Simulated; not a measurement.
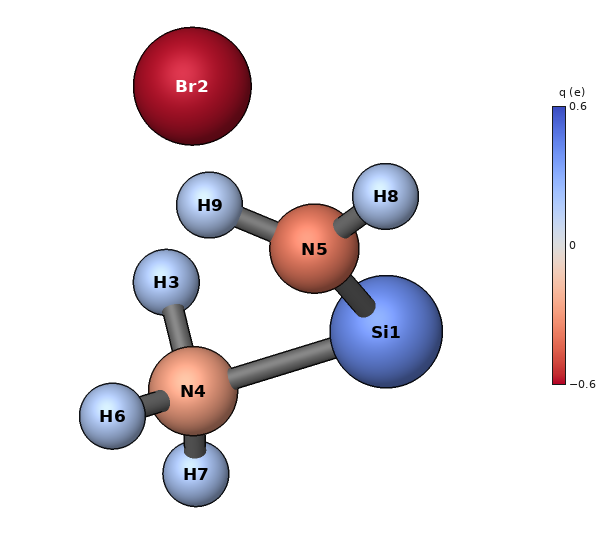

Atoms are coloured by their Mulliken charges. Geometry: start. Properties computed with RKS PBE0-D4/def2-SVP.

Which atom carries the highest charge (most positive or least negative)?

Si1 (0.41 e).

And the lowest?

Br2 (−0.58 e).

List the Mulliken charges.

| atom | value (e) |
| --- | --- |
| Si1 | 0.41 |
| Br2 | −0.58 |
| H3 | 0.18 |
| N4 | −0.28 |
| N5 | −0.38 |
| H6 | 0.17 |
| H7 | 0.18 |
| H8 | 0.16 |
| H9 | 0.15 |

Mulliken values depend strongly on the basis set and can even reverse the polarity of a bond.

A run of the PBE0-D4/def2-SVP calculation behind this (9 atoms in its input) took 65 s on 4 threads of Arm Neoverse V1. The host was shared, and the program was a development build.
